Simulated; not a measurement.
AlBH6O: several calculations on one system

Part 1: Relaxation

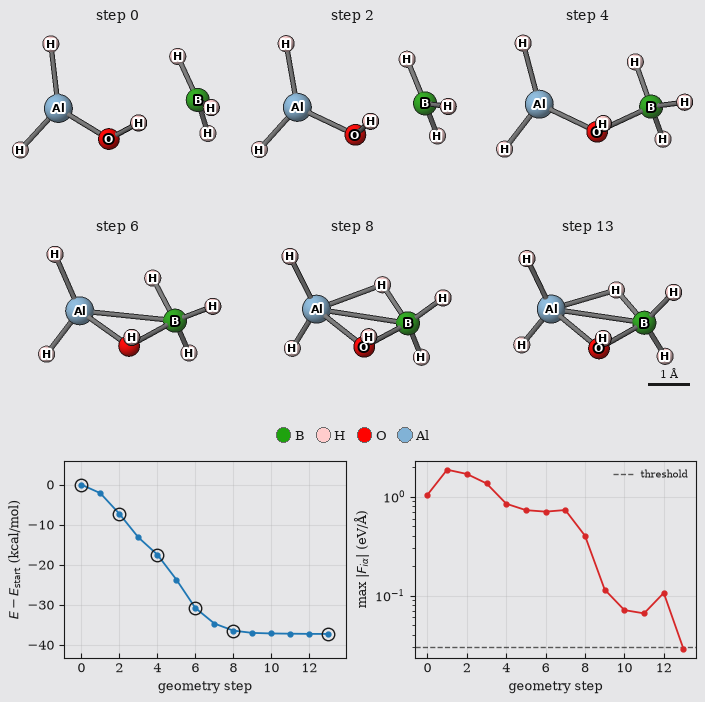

Frames of a relaxation of AlBH6O, marked on the history of the run. Style: ball-and-stick. Shown at a tilt.

The run was meant to prepare an end point of a later path (reaction) calculation, from a guessed geometry; whether the relaxed structure still is that end point isn't judged here.

All numbers below come from RKS PBE0-D4/def2-SVP. (no spin polarisation; force threshold 0.03 eV/Å; at most 50 steps)

Question: Describe the path.

Answer: After 13 geometry steps the energy has fallen by 37.3 kcal/mol. The largest force component goes from 1 to 0.029 eV/Å. The largest move after the best rigid fit is that of an H atom, 1.01 Å. By element the largest moves are H 1.01 Å, B 0.66 Å, Al 0.64 Å, O 0.49 Å. Near-neighbour distances that change, for instance: Al–H 3.213 → 1.764 Å, Al–B 3.419 → 2.312 Å, B–O 2.594 → 1.547 Å, Al–O 1.720 → 1.861 Å. New bonds form, among them: Al–B (3.42 → 2.31 Å), Al–H (3.21 → 1.76 Å), B–O (2.59 → 1.55 Å). Among the angles between lasting bonds that change: H–B–H 120.5° → 105.3°, H–B–H 118.8° → 104.5°, Al–O–H 130.5° → 119.8°. Among other motions, torsion angles change about Al–O by about 25°. The run took 17 s on 2 threads of Arm Neoverse V2, with other jobs on the host, peak memory 0.14 GiB. From step 0 to 2: the O atom moves most (0.38 Å), energy −7.27 kcal/mol. From step 2 to 4: an H atom moves most (0.27 Å), energy −10.2 kcal/mol. From step 4 to 6: an H atom moves most (0.36 Å), energy −13.3 kcal/mol. From step 6 to 8: an H atom moves most (0.37 Å), energy −5.66 kcal/mol. From step 8 to 13: an H atom moves most (0.23 Å), energy −0.83 kcal/mol.

Part 2: Relaxation

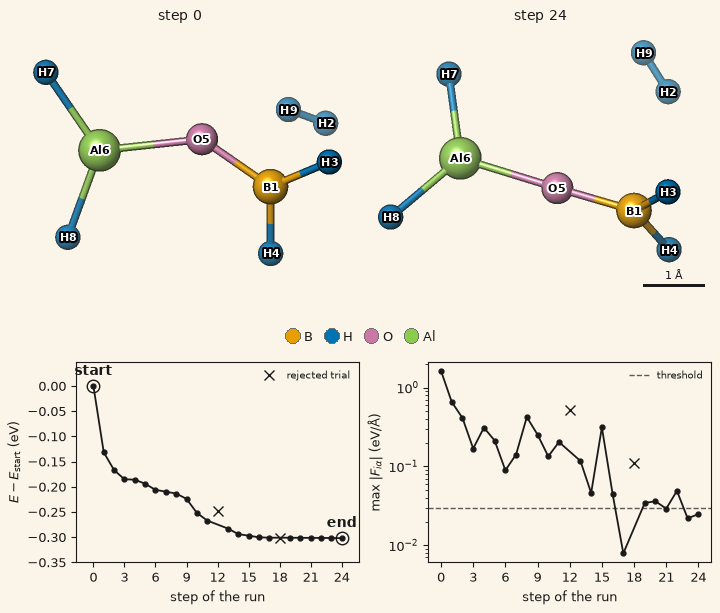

First and last geometry of a relaxation of AlBH6O, with the history of the run. Style: ball-and-stick. Shown at a tilt.

The run was meant to prepare an end point of a later path (reaction) calculation, from a guessed geometry; whether the relaxed structure still is that end point isn't judged here.

All numbers below come from RKS PBE0-D4/def2-SVP.

Input file:
```yaml
crystal:
  periodic: [false, false, false]
  atoms:
    - { symbol: B, position_ang: [0.016007, -0.346558, -0.330546] }
    - { symbol: H, position_ang: [0.054062, 0.078629, 2.025159] }
    - { symbol: H, position_ang: [1.025695, 0.323027, -0.407877] }
    - { symbol: H, position_ang: [-1.081645, 0.16244, -0.470165] }
    - { symbol: O, position_ang: [0.143207, -1.707213, -0.156491] }
    - { symbol: Al, position_ang: [-0.792895, -3.135108, -0.400745] }
    - { symbol: H, position_ang: [-0.069317, -4.507748, -0.108027] }
    - { symbol: H, position_ang: [-2.283071, -2.95475, -0.90964] }
    - { symbol: H, position_ang: [0.149258, -0.583319, 1.761031] }
basis:
  gaussian: { orbitals: def2-SVP }
hamiltonian:
  xc: pbe0
  dispersion: d4
relax:
  f_tol: 0.03
  max_steps: 50
output:
  orbitals: {}
```

Launched with:
```bash
dft run input.yaml --threads 2 --pin off --max-ram 3072MiB --backend cpu --events-out ev --progress --plain --runs-dir out
```

Did the run converge, and what did it change?

Answer. It converged. The atom that moves furthest after the best rigid fit is H7 (1.16 Å). Largest moves by element: H 1.16 Å, O 0.81 Å, B 0.46 Å, Al 0.13 Å. Near-neighbour distances that change, for instance: B1–O5 1.378 → 1.335 Å, H2–H9 0.719 → 0.760 Å, O5–Al6 1.725 → 1.707 Å. Among the angles between lasting bonds that change: B1–O5–Al6 138.6° → 177.8°. After 22 accepted moves (24 points after the start) the energy has fallen by 0.302 eV. Largest force component: 1.6 eV/Å at the start, 0.025 eV/Å at the end. The line search rejected the trial steps at points 12, 18 of the run, counted from 0. The forces were under the threshold at step 17 (counted from 0), but the run went on from there.

```json
{"step": "0", "E − E(0), eV": "0.0000", "largest force component, eV/Å": "1.6259", "note": ""}
{"step": "1", "E − E(0), eV": "-0.1315", "largest force component, eV/Å": "0.6555", "note": ""}
{"step": "2", "E − E(0), eV": "-0.1668", "largest force component, eV/Å": "0.4110", "note": ""}
{"step": "3", "E − E(0), eV": "-0.1849", "largest force component, eV/Å": "0.1684", "note": ""}
{"step": "4", "E − E(0), eV": "-0.1857", "largest force component, eV/Å": "0.3099", "note": ""}
{"step": "5", "E − E(0), eV": "-0.1939", "largest force component, eV/Å": "0.2129", "note": ""}
{"step": "6", "E − E(0), eV": "-0.2060", "largest force component, eV/Å": "0.0893", "note": ""}
{"step": "7", "E − E(0), eV": "-0.2095", "largest force component, eV/Å": "0.1415", "note": ""}
{"step": "8", "E − E(0), eV": "-0.2133", "largest force component, eV/Å": "0.4219", "note": ""}
{"step": "9", "E − E(0), eV": "-0.2238", "largest force component, eV/Å": "0.2531", "note": ""}
{"step": "10", "E − E(0), eV": "-0.2517", "largest force component, eV/Å": "0.1340", "note": ""}
{"step": "11", "E − E(0), eV": "-0.2669", "largest force component, eV/Å": "0.2036", "note": ""}
{"step": "12", "E − E(0), eV": "-0.2479", "largest force component, eV/Å": "0.5113", "note": "rejected"}
{"step": "13", "E − E(0), eV": "-0.2827", "largest force component, eV/Å": "0.1172", "note": ""}
{"step": "14", "E − E(0), eV": "-0.2938", "largest force component, eV/Å": "0.0460", "note": ""}
{"step": "15", "E − E(0), eV": "-0.2969", "largest force component, eV/Å": "0.3126", "note": ""}
{"step": "16", "E − E(0), eV": "-0.3001", "largest force component, eV/Å": "0.0449", "note": ""}
{"step": "17", "E − E(0), eV": "-0.3009", "largest force component, eV/Å": "0.0079", "note": ""}
{"step": "18", "E − E(0), eV": "-0.3008", "largest force component, eV/Å": "0.1110", "note": "rejected"}
{"step": "19", "E − E(0), eV": "-0.3009", "largest force component, eV/Å": "0.0344", "note": ""}
{"step": "20", "E − E(0), eV": "-0.3012", "largest force component, eV/Å": "0.0362", "note": ""}
{"step": "21", "E − E(0), eV": "-0.3012", "largest force component, eV/Å": "0.0291", "note": ""}
{"step": "22", "E − E(0), eV": "-0.3013", "largest force component, eV/Å": "0.0490", "note": ""}
{"step": "23", "E − E(0), eV": "-0.3015", "largest force component, eV/Å": "0.0219", "note": ""}
{"step": "24", "E − E(0), eV": "-0.3018", "largest force component, eV/Å": "0.0248", "note": ""}
```

Part 3: Path

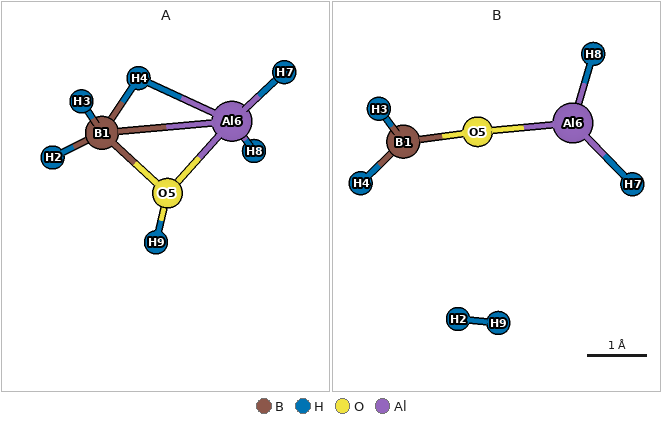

The two relaxed end points of a path for AlBH6O. A ball-and-stick model, seen at a tilt.

The calculation used an electronic-structure code, RKS PBE0-D4/def2-SVP.

Set-up: 5 movable images; climbing image; force threshold 0.05 eV/Å; iteration limit 60.

Start:
```xyz
9

B     0.1587   -0.4259    0.1453
H    -0.4678    0.4964    0.6201
H     1.2667   -0.2158   -0.2933
H    -0.5610   -0.8142   -0.8943
O     0.1370   -1.6764    1.0557
Al   -0.8036   -2.4713   -0.3399
H     0.0703   -3.4433   -1.2228
H    -2.3313   -2.6268    0.0421
H    -0.3078   -1.4933    1.8897
```

End:
```xyz
9

B     0.2154   -0.2564   -0.7568
H    -0.1291   -0.2407    2.4371
H     1.3598   -0.1234   -1.1472
H    -0.4596    0.7151   -0.4688
O    -0.3079   -1.4800   -0.6480
Al   -0.9993   -3.0284   -0.4499
H    -0.8103   -3.7192    0.9579
H    -1.7558   -3.6376   -1.6940
H     0.0480   -0.9000    2.7723
```

**What barrier does the band find between them, and by what path?**

The energy climbs by 1.76 eV to image 3 and then falls by 1.42 eV, so the end point sits at +0.34 eV. Breaking: B1–H2 (1.21 → 1.35 at the top → 3.21 Å), H4–Al6 (1.76 → 3.67 at the top → 3.78 Å), O5–H9 (0.96 → 1.23 at the top → 3.49 Å). Forming: H2–H9 (2.37 → 1.04 at the top → 0.76 Å). The band is converged.

Energies of the converged images:

| image | path (Å) | E (eV) |
| --- | --- | --- |
| 0 | 0.00 | 0.000 |
| 1 | 1.91 | 0.407 |
| 2 | 3.82 | 0.838 |
| 3 | 5.72 | 1.756 |
| 4 | 6.90 | 0.472 |
| 5 | 8.07 | 0.337 |
| 6 | 9.25 | 0.336 |

The geometry at the top of the path:

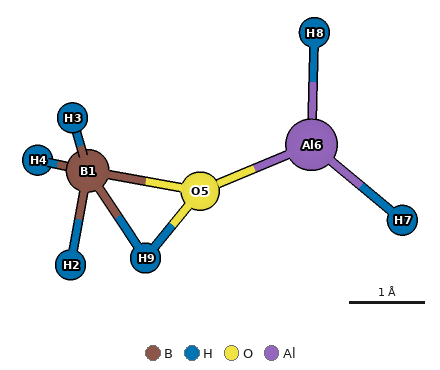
